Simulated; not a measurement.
# GePb15Se16: gaps at several levels of theory, part 3 of 3

Aim: the band edges of GePb15Se16 at several levels of theory, all at one geometry, and what each level costs.

DFT PBEsol, scalar-relativistic, plane waves, PAW. Steps at another level of theory say so in their titles or inputs.

### 4 Band edges over the whole zone

Contents of input.yaml:

```yaml
crystal:
  lattice:
    - [-6.0737619556, 6.0737619556, -6.0737619556]
    - [-6.0737619556, -6.0737619556, 6.0737619556]
    - [6.0737619556, 6.0737619556, 6.0737619556]
  atoms:
    - { symbol: Ge, position: [0.0, 0.0, 0.0] }
    - { symbol: Pb, position: [0.7510506634, 0.2489493366, 0.0] }
    - { symbol: Pb, position: [0.7510506634, 0.0, 0.2489493366] }
    - { symbol: Pb, position: [0.5, 0.5, 0.0] }
    - { symbol: Pb, position: [0.4978986731, 0.2489493366, 0.2489493366] }
    - { symbol: Pb, position: [0.5, 0.0, 0.5] }
    - { symbol: Pb, position: [0.2489493366, 0.7510506634, 0.0] }
    - { symbol: Pb, position: [0.2489493366, 0.4978986731, 0.2489493366] }
    - { symbol: Pb, position: [0.2489493366, 0.2489493366, 0.4978986731] }
    - { symbol: Pb, position: [0.2489493366, 0.0, 0.7510506634] }
    - { symbol: Pb, position: [0.0, 0.7510506634, 0.2489493366] }
    - { symbol: Pb, position: [0.0, 0.5, 0.5] }
    - { symbol: Pb, position: [0.0, 0.2489493366, 0.7510506634] }
    - { symbol: Pb, position: [0.7510506634, 0.7510506634, 0.5021013269] }
    - { symbol: Pb, position: [0.7510506634, 0.5021013269, 0.7510506634] }
    - { symbol: Pb, position: [0.5021013269, 0.7510506634, 0.7510506634] }
    - { symbol: Se, position: [0.0, 0.0, 0.5] }
    - { symbol: Se, position: [0.75, 0.25, 0.5] }
    - { symbol: Se, position: [0.7606405262, 0.0, 0.7606405262] }
    - { symbol: Se, position: [0.5, 0.5, 0.5] }
    - { symbol: Se, position: [0.5, 0.25, 0.75] }
    - { symbol: Se, position: [0.5, 0.0, 0.0] }
    - { symbol: Se, position: [0.25, 0.75, 0.5] }
    - { symbol: Se, position: [0.25, 0.5, 0.75] }
    - { symbol: Se, position: [0.2393594738, 0.2393594738, 0.0] }
    - { symbol: Se, position: [0.2393594738, 0.0, 0.2393594738] }
    - { symbol: Se, position: [0.0, 0.7606405262, 0.7606405262] }
    - { symbol: Se, position: [0.0, 0.5, 0.0] }
    - { symbol: Se, position: [0.0, 0.2393594738, 0.2393594738] }
    - { symbol: Se, position: [0.7606405262, 0.7606405262, 0.0] }
    - { symbol: Se, position: [0.75, 0.5, 0.25] }
    - { symbol: Se, position: [0.5, 0.75, 0.25] }
basis:
  ecutwfc: 420
kpoints:
  mp_grid: { grid: [4, 4, 4] }
  band_path: { path: [VBM, CBM], npoints: 2 }
hamiltonian:
  xc: pbesol
scf:
  occupations: { method: gaussian, width: 0.01 }
output:
  forces: true
  stress: true
  eigenvalues: true
```

Launch:

```bash
> dft run input.yaml --threads 8 --pin off --max-ram 22528MiB --backend cpu --events-out ev --progress --plain --runs-dir out
```

Output (excerpt; [...] marks lines left out):

```text
Warning: RAYON_NUM_THREADS=8 ignored (pool sized by the plan → 8); use --threads N
[...]
Pseudopotentials: kind: paw
Pseudopotential: Ge, paw, valence charge 14, recommended cutoff 420 eV (normal), Ge.paw
Pseudopotential: Pb, paw, valence charge 14, recommended cutoff 420 eV (normal), Pb.paw
Pseudopotential: Se, paw, valence charge 16, recommended cutoff 420 eV (normal), Se.paw
Functional definition: PBEsol
[...]
Crystal: 32 atoms, lattice volume = 896.259 Å³
[...]
  atom   5  Pb    -0.00048427     0.00048427    -0.00000000
  atom   6  Pb    -0.00000000     0.00000000    -0.00000000
  atom   7  Pb    -0.00000000     0.00048427    -0.00048427
  atom   8  Pb    -0.00048427    -0.00000000     0.00048427
[...]
--- Stress (GPa, compression-positive) ---
        0.003056       0.000000       0.000000
       -0.000000       0.003056       0.000000
        0.000000      -0.000000       0.003056
  P = ⅓ Tr σ = 0.0031 GPa (0.031 kbar)
--- Band table (eV; the first three rows and the last of 8) ---
[...]
```

Run time: 25 s. Hardware: 8 threads of AMD EPYC 9R45 (Zen 5), shared host; peak memory 9.6 GiB.

### 5 Levels with PBEsol

input.yaml: that of step 4 with these lines changed.

```diff
@@ -42,3 +42,3 @@
   mp_grid: { grid: [4, 4, 4] }
-  band_path: { path: [VBM, CBM], npoints: 2 }
+  band_path: { path: [[0.0, 0.0, 0.0], [0.5, 0.5, 0.5]], npoints: 1 }
 hamiltonian:
@@ -47,2 +47,3 @@
   occupations: { method: gaussian, width: 0.01 }
+  n_extra_bands: 19
 output:
```

Launch:

```bash
> dft run input.yaml --threads 8 --pin off --max-ram 22528MiB --backend cpu --events-out ev --progress --plain --runs-dir out
```

Output (excerpt; [...] marks lines left out):

```text
Warning: RAYON_NUM_THREADS=8 ignored (pool sized by the plan → 8); use --threads N
scf.n_extra_bands = 19 over 240 filled bands (N_el = 480.0): the run solves 259 bands
[...]
Pseudopotentials: kind: paw
Pseudopotential: Ge, paw, valence charge 14, recommended cutoff 420 eV (normal), Ge.paw
Pseudopotential: Pb, paw, valence charge 14, recommended cutoff 420 eV (normal), Pb.paw
Pseudopotential: Se, paw, valence charge 16, recommended cutoff 420 eV (normal), Se.paw
[...]
  atom   5  Pb    -0.00048530     0.00048530    -0.00000000
  atom   6  Pb    -0.00000000    -0.00000000    -0.00000000
  atom   7  Pb     0.00000000     0.00048530    -0.00048530
  atom   8  Pb    -0.00048530     0.00000000     0.00048530
[...]
--- Stress (GPa, compression-positive) ---
        0.003055       0.000000       0.000000
        0.000000       0.003055       0.000000
       -0.000000       0.000000       0.003055
  P = ⅓ Tr σ = 0.0031 GPa (0.031 kbar)
--- Band table (eV; the first three rows and the last of 8) ---
[...]
```

Wall time 8.6 s (8 threads of AMD EPYC 9R45 (Zen 5), shared host); peak memory 7.9 GiB.

Levels at named points, in eV from the top of the last band filled by count:

```csv
point,band 238,band 239,band 240,band 241,band 242,band 243
Γ,-0.77,-0.77,-0.77,1.19,1.19,1.19
top*,0.00,0.00,0.00,0.10,0.10,0.10
```

* Points where the relaxation's level has its edges, typed into the path; another level's edges can lie beside them.

### 6 The run at r2SCAN

input.yaml: that of step 5 with these lines changed.

```diff
@@ -39,3 +39,3 @@
 basis:
-  ecutwfc: 420
+  ecutwfc: 500
 kpoints:
@@ -44,3 +44,3 @@
 hamiltonian:
-  xc: pbesol
+  xc: r2scan
 scf:
@@ -52 +52,5 @@
   eigenvalues: true
+  write_density: true
+  write_potential: true
+  elf: true
+  volumetric_format: npy
```

Launch:

```bash
> dft run input.yaml --threads 8 --pin off --max-ram 22528MiB --backend cpu --events-out ev --progress --plain --runs-dir out
```

Output (excerpt; [...] marks lines left out):

```text
Warning: RAYON_NUM_THREADS=8 ignored (pool sized by the plan → 8); use --threads N
scf.n_extra_bands = 19 over 240 filled bands (N_el = 480.0): the run solves 259 bands
[...]
Pseudopotentials: kind: paw
Pseudopotential: Ge, paw, valence charge 14, recommended cutoff 500 eV (meta_gga), Ge.paw
Pseudopotential: Pb, paw, valence charge 14, recommended cutoff 500 eV (meta_gga), Pb.paw
[...]
  atom   5  Pb     0.00499432    -0.00499432     0.00000000
  atom   6  Pb    -0.00000000     0.00000000    -0.00000000
  atom   7  Pb     0.00000000    -0.00499432     0.00499432
  atom   8  Pb     0.00499432     0.00000000    -0.00499432
[...]
--- Stress (GPa, compression-positive) ---
        2.055806      -0.000000      -0.000000
       -0.000000       2.055806      -0.000000
        0.000000       0.000000       2.055806
  P = ⅓ Tr σ = 2.0558 GPa (20.558 kbar)
--- Band table (eV; the first three rows and the last of 8) ---
[...]
```

Wall time 16 s (8 threads of AMD EPYC 9R45 (Zen 5), shared host); peak memory 12 GiB.

Levels at named points, in eV from the top of the last band filled by count:

```csv
point,band 238,band 239,band 240,band 241,band 242,band 243
Γ,-0.77,-0.77,-0.77,1.42,1.42,1.42
top*,0.00,0.00,0.00,0.45,0.45,0.45
```

* Points where the relaxation's level has its edges, typed into the path; another level's edges can lie beside them.

### 7 All levels side by side

```csv
level,k mesh,gap (eV),least direct gap (eV),top at,bottom at,CPU time (s)
PBEsol,4×4×4,0.10,0.10,"(0.50, 0.50, 0.50)","(0.50, 0.50, 0.50)",65
r2SCAN,4×4×4,0.45,0.45,"(0.50, 0.50, 0.50)","(0.50, 0.50, 0.50)",120
```

Gaps are by band count over the mesh and the named points; a gap of 0 means that the bands overlap or touch.

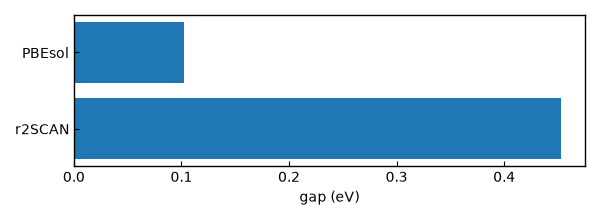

The gap at each level.

### 8 What came out

What follows sums up all 3 parts. Changes of volume or cell count from the first structure of part 1.

```
                                                               quantity                                                                         value
                                            relaxed cell (conventional)  a = 12.148 Å, b = 12.148 Å, c = 12.148 Å, α = 90.00°, β = 90.00°, γ = 90.00°
                                                   space group (0.01 Å)                                                               Im-3m (No. 229)
                                                                 volume                                                                 28.01 Å³/atom
formation energy (elements from runs with the same settings, not shown)                                                                 -0.51 eV/atom
                                                            gap, PBEsol                                                               0.10 eV, direct
                                                            gap, r2SCAN                                                               0.45 eV, direct
```

**Reading.** Relaxation lowered the volume by 0.8 %. The gap runs from 0.10 eV (PBEsol) to 0.45 eV (r2SCAN). Spin-orbit coupling is left out, which matters for the bands of Pb.

The gaps are Kohn-Sham values of a semilocal functional, not quasiparticle or optical gaps. Such gaps usually fall short of the measured ones; spin-orbit coupling, left out here, narrows gaps with Pb, so the two errors partly cancel.
